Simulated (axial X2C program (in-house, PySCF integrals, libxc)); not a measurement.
## Relativistic diatomic calculation, with input and output: PtC

PtC. The reference is closed-shell PtC; the roots are vertical excitation energies. The distance is the PBE0 minimum at charge 0. Computed at this level: EOM-EE-CCSD, two-component X2C with atomic mean-field Coulomb and Gaunt terms, Pt dyall-acv3z, C dyall-av3z (cores contracted) (axial X2C program (in-house, PySCF integrals, libxc)).

The program's output:
```
two-component X2C + atomic mean field  HF
basis functions 245  fitting functions 1212  grid points 5073
iter        total energy     max residual
   1     -18449.550252922     1.09e+00
   2     -18449.591778157     1.70e-02
   3     -18449.591883090     1.63e-01
   4     -18449.596252119     3.40e-02
   5     -18449.596656892     5.14e-03
   6     -18449.596898385     1.38e-02
   7     -18449.596927761     1.82e-03
   8     -18449.596931579     6.11e-04
   9     -18449.596932788     7.27e-04
  10     -18449.596933827     3.09e-04
  11     -18449.596934459     1.15e-04
  12     -18449.596934704     1.56e-04
  13     -18449.596934782     6.30e-05
  14     -18449.596934813     1.44e-05
  15     -18449.596934823     2.66e-05
  16     -18449.596934826     9.31e-06
  17     -18449.596934826     1.53e-06
converged
one-electron -25578.21259815  Coulomb 7357.43264363  exact exchange -360.75568632  xc functional 0.00000000  nuclear repulsion 148.83109057  atomic mean-field constant -16.89238456
correlated 14  virtual 316  natural virtual 88  E(MP2) -0.595269690  MP2 remainder -0.091701725
iter   CCSD correlation   residual
   1     -0.411011957   3.47e-01
   2     -0.446604580   1.92e-01
   3     -0.453793871   5.00e-02
   4     -0.455137813   2.61e-02
   5     -0.455637326   1.18e-02
   6     -0.455810313   5.59e-03
   7     -0.455748214   2.91e-03
   8     -0.455750835   1.96e-03
   9     -0.455801486   1.34e-03
  10     -0.455770646   6.82e-04
  11     -0.455791026   2.60e-04
  12     -0.455781572   1.21e-04
  13     -0.455782500   6.32e-05
  14     -0.455781623   3.69e-05
  15     -0.455780946   2.11e-05
  16     -0.455781075   9.99e-06
  17     -0.455780850   5.16e-06
  18     -0.455780866   2.97e-06
(T) -0.025862927709634602  T1 0.0647  D1 0.1430  max T2 0.050
EOM-EE-CCSD roots
2*Omega      energy/Eh   energy/eV  one-particle weight
    0       0.05934412      1.6148      0.955
    0       0.06189022      1.6841      0.953
    0       0.12291732      3.3448      0.957
    0       0.14580680      3.9676      0.938
    0       0.15108974      4.1114      0.928
    2       0.06502571      1.7694      0.954
    2       0.09710651      2.6424      0.945
    2       0.12235402      3.3294      0.939
    2       0.12623323      3.4350      0.944
    4       0.07321536      1.9923      0.953
    4       0.10684608      2.9074      0.932
    4       0.13942415      3.7939      0.929
    6       0.10838379      2.9493      0.927
```

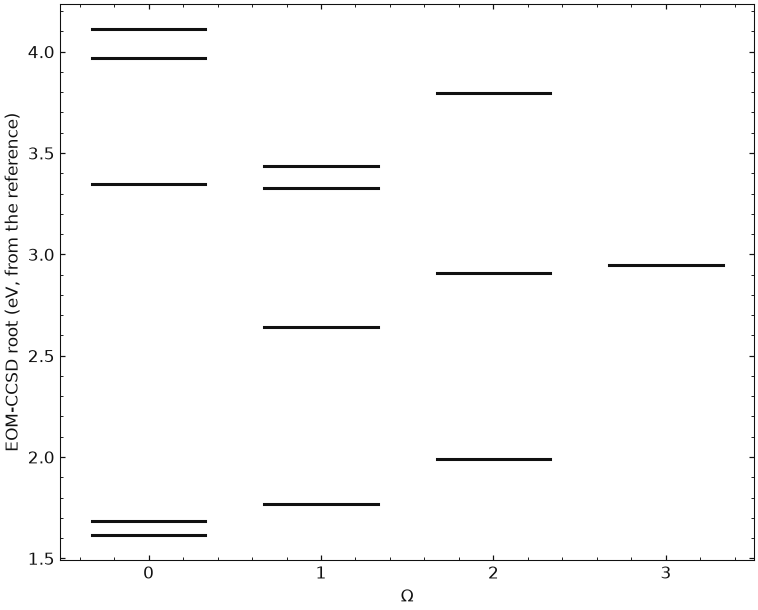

Figure 1. EOM-CCSD roots by Ω at 1.66 Å. The lowest has Ω = 0 and lies at 1.615 eV, with one-particle weight 0.95.

The input:
```
{"zs": [78, 6], "q": 0, "bas": ["dyall-acv3z", "dyall-av3z"], "r0": 1.79, "eom": "ee", "thr": -2.0, "nmax": 88}
```

The line is the task of a batch: nuclear charges, charge, bases, a first guess of the distance and further settings. This report covers the levels named above. The log is that of the reference distance 1.664 Å.

Launched within a batch (the task file carries these settings):
```bash
python <driver script> task.json out
```

Results in brief:

| quantity | value |
| --- | --- |
| outcome | converged |
| HF energy of the reference PtC | −18449.59693 hartree |
| MP2 energy of the reference PtC | −18450.19220 hartree |
| CCSD energy of the reference PtC (with the MP2 share of the virtual spinors left out of the coupled-cluster step) | −18450.14442 hartree |
| CCSD(T) energy of the reference PtC | −18450.17028 hartree |
| T1 diagnostic (spinor form; for a closed shell √2 times the usual value) | 0.065 |
| hardware | 1 thread of Arm Neoverse V2, 24 GiB of memory available, shared host |
| wall time | 57 s |
| peak memory | 0.89 GiB |
